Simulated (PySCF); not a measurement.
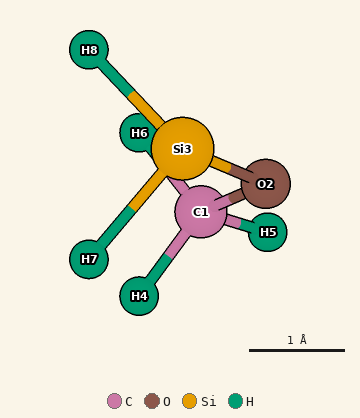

Figure 1. The input geometry (ball-and-stick view, seen at an oblique angle; atoms are numbered from 1 in the order of the input).

# Spin–spin coupling calculation, with input and output: CH5OSi (charge −1)

System: CH5OSi, charge −1, SMILES CO[SiH2-].
Method: OLYP/pcSseg-0 indirect spin-spin coupling, non-relativistic, IEF-PCM chloroform (PySCF 2.14.0).

The geometry comes from this level: GFN2-xTB. It belongs to a series of runs on one base structure; here: solvent chloroform; OLYP/pcSseg-0; aux def2-qzvpp-jkfit; conv 1e-11. Figures and captions count atoms from 1; the log counts them from 0 in places.

### Input file
```
{"job": {"kind": "j", "xc": "OLYP", "basis": "pcSseg-0", "solvent": "chloroform", "scf": {"aux": "def2-qzvpp-jkfit", "conv": 1e-11}}, "charge": -1, "multiplicity": 1}
C     -0.981340    -0.142006     0.034882
O     -0.126556    -0.023679    -1.011480
Si     1.543600     0.221797    -0.702068
H     -0.730153    -0.999077     0.688635
H     -2.014716    -0.295838    -0.326654
H     -0.987836     0.759192     0.677163
H      1.817308    -0.883226     0.314825
H      1.488751     1.372250     0.300132
```

The first line tells a small driver script what to run in PySCF; the rest is the geometry in Å.

Machine: 1 CPU thread, shared host.

Launch command:
```bash
OMP_NUM_THREADS=1 python <driver script> task.json out
```

### What the program printed
```
final grid: 61208 points
cycle   1  E = -405.1169918445  dE =  6.032e-02  |g| = 7.327e-01  |ddm| = 2.664e+00
cycle   2  E = -404.6155232045  dE =  5.015e-01  |g| = 1.685e+00  |ddm| = 3.909e+00
cycle   3  E = -405.2258861543  dE = -6.104e-01  |g| = 9.024e-02  |ddm| = 3.020e+00
cycle   4  E = -405.2277893102  dE = -1.903e-03  |g| = 4.813e-02  |ddm| = 3.152e-01
cycle   5  E = -405.2283746928  dE = -5.854e-04  |g| = 1.362e-02  |ddm| = 9.829e-02
cycle   6  E = -405.2284281540  dE = -5.346e-05  |g| = 2.761e-03  |ddm| = 2.247e-02
cycle   7  E = -405.2284301377  dE = -1.984e-06  |g| = 3.880e-04  |ddm| = 6.058e-03
cycle   8  E = -405.2284301897  dE = -5.194e-08  |g| = 7.561e-05  |ddm| = 1.289e-03
cycle   9  E = -405.2284301918  dE = -2.137e-09  |g| = 3.675e-06  |ddm| = 2.341e-04
cycle  10  E = -405.2284301918  dE = -6.253e-12  |g| = 7.442e-07  |ddm| = 1.583e-05
converged SCF energy = -405.2284301918

Indirect spin-spin couplings (Hz)
  i      j    bonds     total        FC       PSO       DSO        SD
  0 C    1 O    1     35.028    34.523     1.206    -0.133    -0.568
  0 C    2 Si   2     21.080    20.046     0.956     0.055     0.023
  0 C    3 H    1    131.900   130.498     0.794     0.919    -0.310
  0 C    4 H    1    140.073   138.632     0.881     0.882    -0.322
  0 C    5 H    1    131.938   130.535     0.794     0.919    -0.310
  0 C    6 H    3      7.415     7.500    -0.070     0.014    -0.028
  0 C    7 H    3      7.397     7.482    -0.070     0.013    -0.028
  1 O    2 Si   1   -129.985  -124.692    -5.961     0.045     0.622
  1 O    3 H    2     -3.961    -3.520    -0.623     0.126     0.055
  1 O    4 H    2    -11.672   -11.221    -0.659     0.112     0.096
  1 O    5 H    2     -3.970    -3.529    -0.623     0.127     0.055
  1 O    6 H    2     -3.449    -3.316    -0.189     0.066    -0.009
  1 O    7 H    2     -3.434    -3.300    -0.190     0.066    -0.009
  2 Si   3 H    3     -1.985    -2.425     0.194     0.098     0.148
  2 Si   4 H    3     -6.828    -7.147     0.018     0.424    -0.123
  2 Si   5 H    3     -1.979    -2.419     0.194     0.098     0.148
  2 Si   6 H    1    -92.796   -93.846     0.817    -0.298     0.531
  2 Si   7 H    1    -92.615   -93.660     0.813    -0.298     0.530
  3 H    4 H    2    -10.218    -9.775     1.001    -2.016     0.571
  3 H    5 H    2     -9.807    -9.522     0.970    -1.853     0.597
  3 H    6 H    4      0.546    -0.410    -0.474     1.431    -0.001
  3 H    7 H    4      0.159     0.427     0.130    -0.401     0.003
  4 H    5 H    2    -10.224    -9.780     1.002    -2.017     0.571
  4 H    6 H    4     -1.298    -0.386     0.507    -1.411    -0.008
  4 H    7 H    4     -1.302    -0.389     0.507    -1.411    -0.008
  5 H    6 H    4      0.161     0.429     0.130    -0.402     0.003
  5 H    7 H    4      0.544    -0.409    -0.473     1.427    -0.001
  6 H    7 H    2     -7.900    -7.437    -0.077    -0.491     0.105
```

### Results in brief

| quantity | value |
| --- | --- |
| outcome | converged |
| total energy | −405.228430 hartree |
| HOMO | −1.91 eV |
| LUMO | 2.42 eV |
| wall time | 1.3 s |
| peak memory | 0.34 GiB |

### Remarks

Settings chosen away from the usual ones: solvent chloroform; OLYP/pcSseg-0; aux def2-qzvpp-jkfit; conv 1e-11.

Hardware: one thread of AMD EPYC 9R45. The machine was shared with other jobs.
